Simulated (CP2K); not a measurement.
# Phosphorus trifluoride: F 1s absorption

Phosphorus trifluoride (PF₃) as a free molecule: its F 1s excitations, computed by linear-response time-dependent DFT in CP2K (PBE with 45 % exact exchange, aug-cc-pVTZ basis) at a relaxed geometry; the core level is corrected by the GW2X method. Each line is drawn as a Gaussian of 0.6 eV full width. The dashed line marks the ionisation threshold.

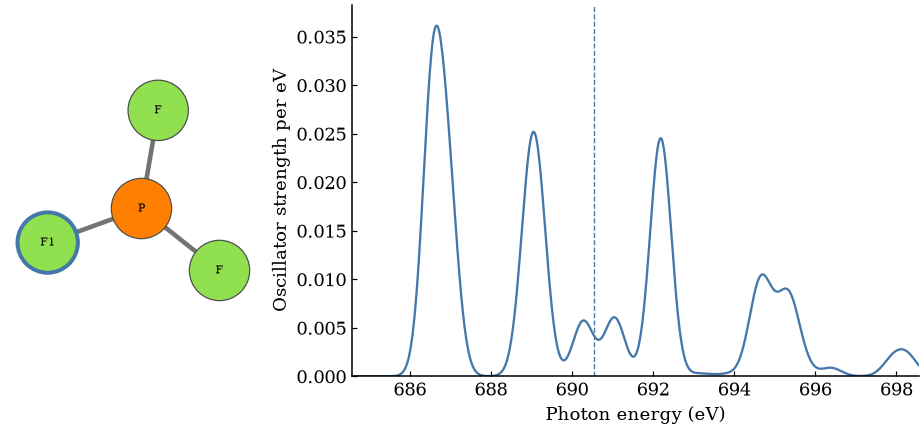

The first maximum lies at 686.7 eV, 3.9 eV below the threshold at 690.6 eV. F1 stands for three atoms with the same bonds; the curves are for one atom. Measured lines are widened by vibrations, which aren't included, and lines and thresholds may lie up to about 3 eV away. Lines above the threshold stand for a continuum and depend on the basis set.

Measured cost: 23 s on 2 threads of Arm Neoverse V1, shared host (CP2K, core-level spectrum, PBEh(45%), all-electron, F3P, 4 atoms, basis aug-cc-pVTZ).
